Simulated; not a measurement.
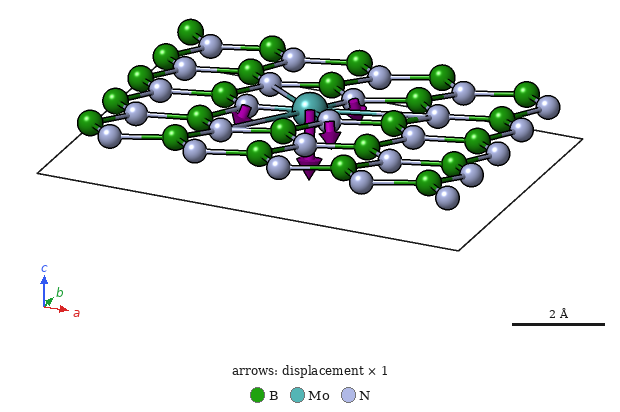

A relaxation of a slab of composition B$_{24}$MoN$_{25}$. The starting structure is drawn; purple arrows show the displacements, at their true length.

Style: ball-and-stick. Shown: the cell of the calculation, outlined in the plane, without the vacuum (origin shifted), slightly off an axis.

All numbers below come from an electronic-structure code, DFT, PBEsol, PAW, plane waves. Settings: plane-wave cutoff 420 eV; k-point mesh 1 × 1 × 1; collinear spin; atoms relaxed in a fixed cell; force threshold 0.03 eV/Å; at most 80 steps.

Q: Which element moves most?

A: Molybdenum: up to 1.59 Å, against 0.65 Å for nitrogen.

Q: What happened in the run?

A: The largest move relative to the layer's centre is that of the Mo atom, 1.59 Å along the normal (−c). By element the largest moves are Mo 1.59 Å, N 0.65 Å, B 0.31 Å. The cell stays as it was. Among the contacts that change: Mo–N 1.413 → 1.927 Å, Mo–N 1.430 → 1.920 Å, Mo–N 2.868 → 3.228 Å, Mo–N 2.914 → 3.213 Å. Among the angles between lasting bonds that change: N–Mo–N 121.2° → 94.8°, N–Mo–N 117.7° → 95.3°, B–N–B 116.6° → 122.9°. After 14 geometry steps the energy has fallen by 20.574 eV per cell of the calculation. The largest force component goes from 37 to 0.004 eV/Å. The program noted that the starting moments weren't kept. The run took about 90 s of wall time on a shared GPU.
